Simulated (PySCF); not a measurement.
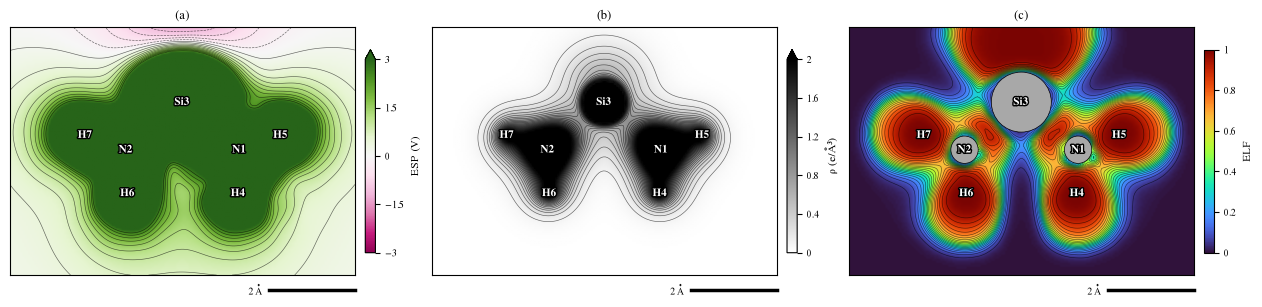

*H4N2Si. (a) electrostatic potential; (b) electron density; (c) electron localisation function on the molecular plane. Grey discs cover the atomic cores in the ELF map.*

Geometry: PBE0-D4/def2-SVP.

Theory: Gaussian-basis quantum chemistry of an isolated molecule with PySCF, energy and nuclear gradient, functional PBE0 (PySCF 2.14.0).

Input

```
# N[Si]N
from pyscf import gto, dft

molecule = gto.Mole()
molecule.atom = 'start.xyz'
molecule.max_memory = 3720
molecule.verbose = 3
molecule.basis = 'def2-tzvpd'
molecule.charge = 0
molecule.build()

mf = dft.RKS(molecule, xc='pbe0')
mf = mf.density_fit(auxbasis='def2-universal-jkfit')
mf.conv_tol = 1e-09
mf.max_cycle = 100
mf.grids.level = 3
mf.kernel()
if not mf.converged:
    mf = mf.newton().run(mf.mo_coeff, mf.mo_occ)

energy = mf.e_tot
print('Final energy', energy)
grad = mf.nuc_grad_method().kernel()
mf.analyze()
```

Run with:

```sh
OMP_NUM_THREADS=2 python input.py
```

Q: Interpret the plot.

A:
- The section cuts through N, Si and H sites.
- Si–N (1.73 Å): ρ at the midpoint is about 1.1 e/Å³; the ELF peaks at about 0.90 between the atoms; a polar covalent bond.
- N–H (1.01 Å): ρ is about 2.9 e/Å³ halfway; the ELF climbs to about 1 towards the hydrogen, as it does in any bond to H; an ordinary covalent bond to hydrogen.
- The ELF also peaks beside Si3, away from the bonds: lone-pair regions.
- Outside the dense part of the molecule the potential is most negative (−1.2 V) near Si3.

Run time: the PySCF run behind this (7 atoms in its input) took 16 s (wall time) on 2 threads of Intel Xeon Platinum 8175M (Skylake/Cascade Lake). The host was shared with other jobs, which can slow a run.
